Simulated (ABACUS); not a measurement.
**Run report: CsLiCr$_{2}$Te$_{2}$S$_{3}$, band-structure run (part 1 of 3)**

The run: band-structure run of CsLiCr$_{2}$Te$_{2}$S$_{3}$ (P3m1, 9 atoms in the cell). Method and program: Kohn-Sham DFT of a periodic cell, PBE, spin-orbit coupling, PseudoDojo NC FR 0.4 PBE standard, spin-polarised (ABACUS 3.10.1).

The structure was built on a prototype by a generator; it need not be a known phase. It belongs to a series of runs on one base structure; here: bands on the converged density.

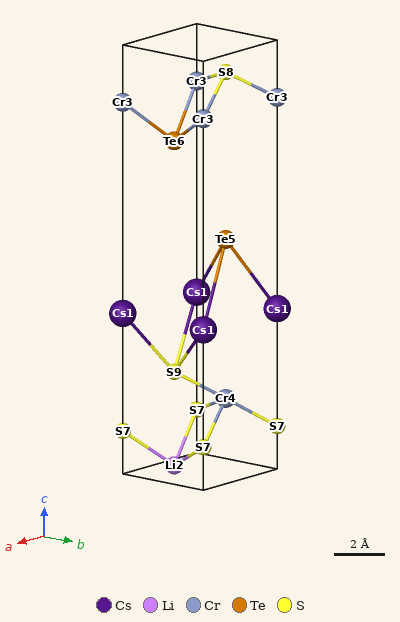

**Figure 1.** The structure (ball-and-stick view of the cell of the calculation, seen at an oblique angle; atoms are numbered from 1 in the order of the input).

**Input**
```
INPUT_PARAMETERS
suffix              CsLiCr2Te2S3
calculation         nscf
basis_type          lcao
pseudo_dir          ./
orbital_dir         ./
symmetry            -1
dft_functional      pbe
ecutwfc             100.0
pseudo_rcut         7
nspin               4
nbands              126
ks_solver           genelpa
smearing_method     fd
smearing_sigma      0.00367493
scf_thr             1e-07
scf_nmax            100
mixing_type         broyden
mixing_beta         0.4
noncolin            0
lspinorb            1
init_chg            file
out_band            1
```

**File STRU**
```
ATOMIC_SPECIES
Cs 132.9055 Cs.upf
Li 6.9400 Li.upf
Cr 51.9961 Cr.upf
Te 127.6000 Te.upf
S 32.0600 S.upf

NUMERICAL_ORBITAL
Cs_confined-atom_10au_3s2p2d.orb
Li_confined-atom_8au_3s1p.orb
Cr_confined-atom_7au_3s2p2d1f.orb
Te_confined-atom_8au_2s2p2d.orb
S_confined-atom_7au_2s2p1d.orb

LATTICE_CONSTANT
1.8897261246

LATTICE_VECTORS
3.6035800000 0.0000000000 0.0000000000
-1.8017900000 3.1207900000 0.0000000000
0.0000000000 0.0000000000 19.0665100000

ATOMIC_POSITIONS
Cartesian

Cs
0.0
1
0.0000000000 0.0000000000 7.1306840749 1 1 1 mag 0 0 0

Li
0.0
1
1.8018080179 1.0402529307 0.3063988157 1 1 1 mag 0 0 0

Cr
0.0
2
0.0000000000 0.0000000000 16.5186522687 1 1 1 mag 1.732 1.732 1.732
-0.0000180179 2.0805370693 3.2094656283 1 1 1 mag 1.732 1.732 1.732

Te
0.0
2
-0.0000180179 2.0805370693 10.2751329041 1 1 1 mag 0 0 0
1.8018080179 1.0402529307 14.7338362676 1 1 1 mag 0 0 0

S
0.0
3
0.0000000000 0.0000000000 1.9123709530 1 1 1 mag 0 0 0
-0.0000180179 2.0805370693 17.7166010920 1 1 1 mag 0 0 0
1.8018080179 1.0402529307 4.4630886608 1 1 1 mag 0 0 0
```

**File KPT**
```
K_POINTS
12
Line
0.00000000 0.00000000 0.00000000 6 // G
0.50000000 0.00000000 0.00000000 6 // M
0.33333333 0.33333333 0.00000000 6 // K
0.00000000 0.00000000 0.00000000 6 // G
0.00000000 0.00000000 0.50000000 6 // A
0.50000000 0.00000000 0.50000000 6 // L
0.33333333 0.33333333 0.50000000 6 // H
0.00000000 0.00000000 0.50000000 1 // A
0.50000000 0.00000000 0.50000000 6 // L
0.50000000 0.00000000 0.00000000 1 // M
0.33333333 0.33333333 0.00000000 6 // K
0.33333333 0.33333333 0.50000000 1 // H
```

Hardware: 4 threads of Intel Xeon @ 2.90GHz (Ice Lake), 192 GiB of memory available, shared host.

Run as:
```bash
OMP_NUM_THREADS=1 mpirun -np 4 abacus > log
```

**What the program printed**
```
ABACUS v3.10.1

               Atomic-orbital Based Ab-initio Computation at UStc

 ------------------------------------------------------------------------------------

 READING GENERAL INFORMATION
                           global_out_dir = OUT.CsLiCr2Te2S3/
                           global_in_card = INPUT
                               pseudo_dir = ./
                              orbital_dir = ./
                                    DSIZE = 4
                                    GSIZE = 1

 READING UNITCELL INFORMATION
                                    ntype = 5
                  lattice constant (Bohr) = 1.88973
              lattice constant (Angstrom) = 1

 READING ATOM TYPE 1
                               atom label = Cs
                      L=0, number of zeta = 3
                      L=1, number of zeta = 2
                      L=2, number of zeta = 2
             number of atom for this type = 1
               magnetization of element 1 = [ 0, 0, 0 ]

 READING ATOM TYPE 2
                               atom label = Li
                      L=0, number of zeta = 3
                      L=1, number of zeta = 1
             number of atom for this type = 1
               magnetization of element 2 = [ 0, 0, 0 ]

 READING ATOM TYPE 3
                               atom label = Cr
                      L=0, number of zeta = 3
                      L=1, number of zeta = 2
                      L=2, number of zeta = 2
                      L=3, number of zeta = 1
             number of atom for this type = 2
               magnetization of element 3 = [ 0, 0, 1.732 ]

 READING ATOM TYPE 4
                               atom label = Te
                      L=0, number of zeta = 2
                      L=1, number of zeta = 2
                      L=2, number of zeta = 2
             number of atom for this type = 2
               magnetization of element 4 = [ 0, 0, 0 ]

 READING ATOM TYPE 5
                               atom label = S
                      L=0, number of zeta = 2
                      L=1, number of zeta = 2
                      L=2, number of zeta = 1
             number of atom for this type = 3
               magnetization of element 5 = [ 0, 0, 0 ]

                        TOTAL ATOM NUMBER = 9
CARTESIAN COORDINATES ( UNIT =       1.889726124600 Bohr ).
    atom                   x                   y                   z     mag                  vx                  vy                  vz
tauc_Cs1            0.0000000000        0.0000000000        7.1306840749  0.0000        0.0000000000        0.0000000000        0.0000000000
tauc_Li1            1.8018080179        1.0402529307        0.3063988157  0.0000        0.0000000000        0.0000000000        0.0000000000
tauc_Cr1            0.0000000000        0.0000000000       16.5186522687  2.9999        0.0000000000        0.0000000000        0.0000000000
tauc_Cr2           -0.0000180179        2.0805370693        3.2094656283  2.9999        0.0000000000        0.0000000000        0.0000000000
tauc_Te1           -0.0000180179        2.0805370693       10.2751329041  0.0000        0.0000000000        0.0000000000        0.0000000000
tauc_Te2            1.8018080179        1.0402529307       14.7338362676  0.0000        0.0000000000        0.0000000000        0.0000000000
tauc_S1            0.0000000000        0.0000000000        1.9123709530  0.0000        0.0000000000        0.0000000000        0.0000000000
tauc_S2           -0.0000180179        2.0805370693       17.7166010920  0.0000        0.0000000000        0.0000000000        0.0000000000
tauc_S3            1.8018080179        1.0402529307        4.4630886608  0.0000        0.0000000000        0.0000000000        0.0000000000

                          Volume (Bohr^3) = 1446.99
                             Volume (A^3) = 214.422

 Lattice vectors: (Cartesian coordinate: in unit of a_0)
             +3.60358                  +0                  +0
             -1.80179            +3.12079                  +0
                   +0                  +0            +19.0665
 Reciprocal vectors: (Cartesian coordinate: in unit of 2 pi/a_0)
            +0.277502           +0.160216                  -0
                   -0           +0.320432                  -0
                   +0                  -0           +0.052448
 The esolver type has been set to : ksdft_lcao

                PAO radial cut off (Bohr) = 7

 Read in pseudopotential file is Cs.upf
                     pseudopotential type = NC
          exchange-correlation functional = PBE
                 nonlocal core correction = 1
                        valence electrons = 9
                                     lmax = 3
                           number of zeta = 4
                     number of projectors = 14
                           L of projector = 0
                           L of projector = 0
                           L of projector = 1
                           L of projector = 1
                           L of projector = 1
                           L of projector = 1
                           L of projector = 2
                           L of projector = 2
                           L of projector = 2
                           L of projector = 2
                           L of projector = 3
                           L of projector = 3
                           L of projector = 3
                           L of projector = 3
                PAO radial cut off (Bohr) = 7

 Read in pseudopotential file is Li.upf
                     pseudopotential type = NC
          exchange-correlation functional = PBE
                 nonlocal core correction = 0
                        valence electrons = 3
                                     lmax = 1
                           number of zeta = 2
                     number of projectors = 6
                           L of projector = 0
                           L of projector = 0
                           L of projector = 1
                           L of projector = 1
                           L of projector = 1
                           L of projector = 1
                PAO radial cut off (Bohr) = 7

 Read in pseudopotential file is Cr.upf
                     pseudopotential type = NC
          exchange-correlation functional = PBE
                 nonlocal core correction = 1
                        valence electrons = 14
                                     lmax = 2
                           number of zeta = 6
                     number of projectors = 10
                           L of projector = 0
                           L of projector = 0
                           L of projector = 1
                           L of projector = 1
                           L of projector = 1
                           L of projector = 1
                           L of projector = 2
                           L of projector = 2
                           L of projector = 2
                           L of projector = 2
                PAO radial cut off (Bohr) = 7

 Read in pseudopotential file is Te.upf
                     pseudopotential type = NC
          exchange-correlation functional = PBE
                 nonlocal core correction = 1
                        valence electrons = 16
                                     lmax = 2
                           number of zeta = 5
                     number of projectors = 10
                           L of projector = 0
                           L of projector = 0
                           L of projector = 1
                           L of projector = 1
                           L of projector = 1
                           L of projector = 1
                           L of projector = 2
                           L of projector = 2
                           L of projector = 2
                           L of projector = 2
                PAO radial cut off (Bohr) = 7

 Read in pseudopotential file is S.upf
                     pseudopotential type = NC
          exchange-correlation functional = PBE
                 nonlocal core correction = 1
                        valence electrons = 6
                                     lmax = 2
                           number of zeta = 3
                     number of projectors = 10
                           L of projector = 0
                           L of projector = 0
                           L of projector = 1
                           L of projector = 1
                           L of projector = 1
                           L of projector = 1
                           L of projector = 2
                           L of projector = 2
                           L of projector = 2
                           L of projector = 2
     initial pseudo atomic orbital number = 114

 SETUP THE ELECTRONS NUMBER
            electron number of element Cs = 9
      total electron number of element Cs = 9
            electron number of element Li = 3
      total electron number of element Li = 3
            electron number of element Cr = 14
      total electron number of element Cr = 28
            electron number of element Te = 16
      total electron number of element Te = 32
             electron number of element S = 6
       total electron number of element S = 18
            AUTOSET number of electrons:  = 90
                           occupied bands = 90
                                   NLOCAL = 304
                                   NBANDS = 126
                                   NBANDS = 126
                                   NLOCAL = 304

%%%%%%%%%%%%%%%%%%%%%%%%%%%%%%%%%%%%%%%%%%%%%%%%%%%%%%%%%%%%%%%%%%%%%%%%%%%%%%%%%%%%%%%%%%%%%%%%%%%%%%%%%%
 Warning: the number of valence electrons in pseudopotential > 1 for Cs: [Xe] 6s1
 Warning: the number of valence electrons in pseudopotential > 1 for Li: [He] 2s1
 Warning: the number of valence electrons in pseudopotential > 6 for Cr: [Ar] 3d5 4s1
 Warning: the number of valence electrons in pseudopotential > 6 for Te: [Kr] 4d10 5s2 5p4
 Pseudopotentials with additional electrons can yield (more) accurate outcomes, but may be less efficient.
 If you're confident that your chosen pseudopotential is appropriate, you can safely ignore this warning.
%%%%%%%%%%%%%%%%%%%%%%%%%%%%%%%%%%%%%%%%%%%%%%%%%%%%%%%%%%%%%%%%%%%%%%%%%%%%%%%%%%%%%%%%%%%%%%%%%%%%%%%%%%

 SETUP THE PLANE WAVE BASIS
 energy cutoff for charge/potential (unit:Ry) = 400
            fft grid for charge/potential = [ 45, 45, 240 ]
                        fft grid division = [ 5, 5, 4 ]
        big fft grid for charge/potential = [ 9, 9, 60 ]
                                     nbxx = 1215
                                     nrxx = 121500

 SETUP PLANE WAVES FOR CHARGE/POTENTIAL
                    number of plane waves = 195757
                         number of sticks = 1285

 PARALLEL PW FOR CHARGE/POTENTIAL
     PROC   COLUMNS(POT)             PW
        1            321          48937
        2            321          48941
        3            322          48944
        4            321          48935
 --------------- sum -------------------
        4           1285         195757
                            number of |g| = 18372
                                  max |g| = 36.18
                                  min |g| = 0

----------- Double Check Mixing Parameters Begin ------------
mixing_type: broyden
mixing_beta: 0.4
mixing_gg0: 1
mixing_gg0_min: 0.1
mixing_beta_mag: 1.6
mixing_gg0_mag: 0
mixing_ndim: 8
----------- Double Check Mixing Parameters End ------------

 SETUP K-POINTS
                                    nspin = 4
                                   nkstot = 57
K-POINTS DIRECT COORDINATES
 KPOINTS    DIRECT_X    DIRECT_Y    DIRECT_Z  WEIGHT
       1  0.00000000  0.00000000  0.00000000  1.0000
       2  0.08333333  0.00000000  0.00000000  1.0000
       3  0.16666667  0.00000000  0.00000000  1.0000
       4  0.25000000  0.00000000  0.00000000  1.0000
       5  0.33333333  0.00000000  0.00000000  1.0000
       6  0.41666667  0.00000000  0.00000000  1.0000
       7  0.50000000  0.00000000  0.00000000  1.0000
       8  0.47222222  0.05555555  0.00000000  1.0000
       9  0.44444444  0.11111111  0.00000000  1.0000
      10  0.41666666  0.16666666  0.00000000  1.0000
      11  0.38888889  0.22222222  0.00000000  1.0000
      12  0.36111111  0.27777778  0.00000000  1.0000
      13  0.33333333  0.33333333  0.00000000  1.0000
      14  0.27777778  0.27777778  0.00000000  1.0000
      15  0.22222222  0.22222222  0.00000000  1.0000
      16  0.16666666  0.16666666  0.00000000  1.0000
      17  0.11111111  0.11111111  0.00000000  1.0000
      18  0.05555555  0.05555555  0.00000000  1.0000
      19  0.00000000  0.00000000  0.00000000  1.0000
      20  0.00000000  0.00000000  0.08333333  1.0000
      21  0.00000000  0.00000000  0.16666667  1.0000
      22  0.00000000  0.00000000  0.25000000  1.0000
      23  0.00000000  0.00000000  0.33333333  1.0000
      24  0.00000000  0.00000000  0.41666667  1.0000
      25  0.00000000  0.00000000  0.50000000  1.0000
      26  0.08333333  0.00000000  0.50000000  1.0000
      27  0.16666667  0.00000000  0.50000000  1.0000
      28  0.25000000  0.00000000  0.50000000  1.0000
      29  0.33333333  0.00000000  0.50000000  1.0000
      30  0.41666667  0.00000000  0.50000000  1.0000
[... 27 further k points ...]

           k-point number in this process = 57
       minimum distributed K point number = 57

[... K-POINTS CARTESIAN COORDINATES: 57 rows ...]

[... K-POINTS DIRECT COORDINATES: 57 rows ...]

 SETUP PLANE WAVES FOR WAVE FUNCTIONS
     energy cutoff for wavefunc (unit:Ry) = 100
              fft grid for wave functions = [ 45, 45, 240 ]
                    number of plane waves = 29293
                         number of sticks = 361

 PARALLEL PW FOR WAVE FUNCTIONS
     PROC   COLUMNS(POT)             PW
        1             90           7324
        2             90           7322
        3             91           7333
        4             90           7314
 --------------- sum -------------------
        4            361          29293
```
